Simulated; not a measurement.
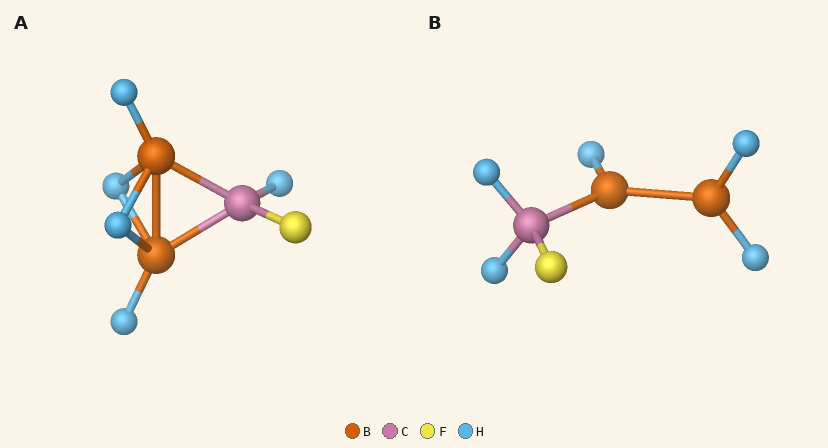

2 stationary structures of one formula. Geometries: PBE0-D4/def2-TZVP. Electronic energies: B3LYP-D4/def2-TZVPP, without zero-point energy. No frequency run is at hand to confirm each as a minimum. Each is one conformer, not always the lowest.

**Which structure is the most stable?**

B is lowest; A lies 0.146 eV above it.

Time and hardware: two timed runs behind this (B3LYP-D4/def2-TZVPP; inputs of 9 atoms) needed 2.1 s of wall time each, on 2 threads of Arm Neoverse V2. The hosts were shared, and the program was a development build.
